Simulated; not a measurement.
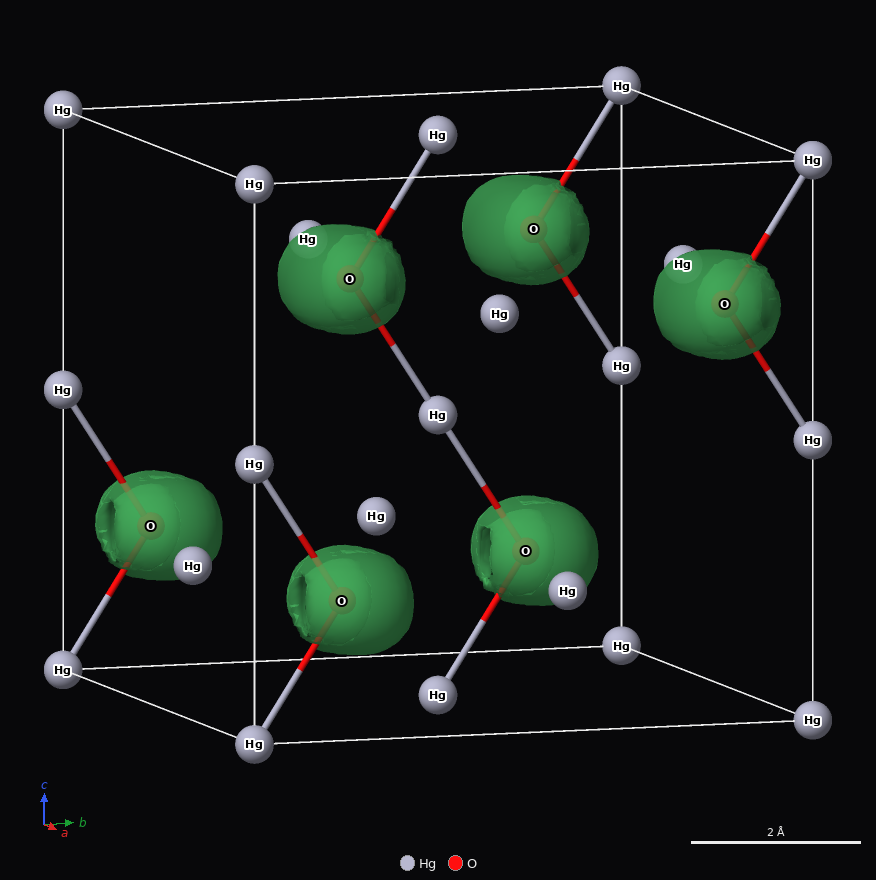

*Hg2O. Isosurface of the electron localisation function at 0.75 (green), seen slightly off an axis. Core shells and regions of very low density are left out. Sticks mark near contacts.*

Space group Cmcm; a cell that goes back to a database of computed crystals (as listed there, or changed since), not necessarily the ambient phase; a generated structure, not necessarily the stable one.

Computed with an electronic-structure code, DFT PBE, scalar-relativistic, plane waves, PAW.

Core electrons are frozen (PAW), and the valence fields are smoothed inside the atomic spheres.

```
Hg O
1.0
     7.19376    0.00000    0.00000
     0.00000    7.00701    0.00000
     0.00000    0.00000    6.72378
Hg O
8 4
Direct
  0.00000 0.00000 0.50000
  0.50000 0.50000 0.50000
  0.00000 0.00000 0.00000
  0.50000 0.50000 0.00000
  0.00000 0.56103 0.25000
  0.50000 0.06103 0.25000
  0.00000 0.43897 0.75000
  0.50000 0.93897 0.75000
  0.00000 0.84263 0.75000
  0.50000 0.34263 0.75000
  0.00000 0.15737 0.25000
  0.50000 0.65737 0.25000
```

Where are the electrons localised?

Answer. The ELF exceeds this value in four regions wrapped around O (the valence shell of each), counted in one cell of 12 atoms. Regions shared between cells count once. Profiles from the grid: Hg–O (2.01 Å): the ELF peaks at about 0.75 in the valence shell of O, 0.6 Å from its nucleus, and is about 0.25 at the midpoint; no localised pair shows between them.

Run time: the PBE cell relaxation behind this (6 atoms in its input) took 4.1 min of wall time on one thread of Arm Neoverse V1, with a peak memory of 0.55 GiB. Launch command: `dft run input.yaml --threads 1 --pin off --max-ram 2560MiB --backend cpu --events-out ev --progress --plain --runs-dir out`. The host was shared, and the program was a development build.
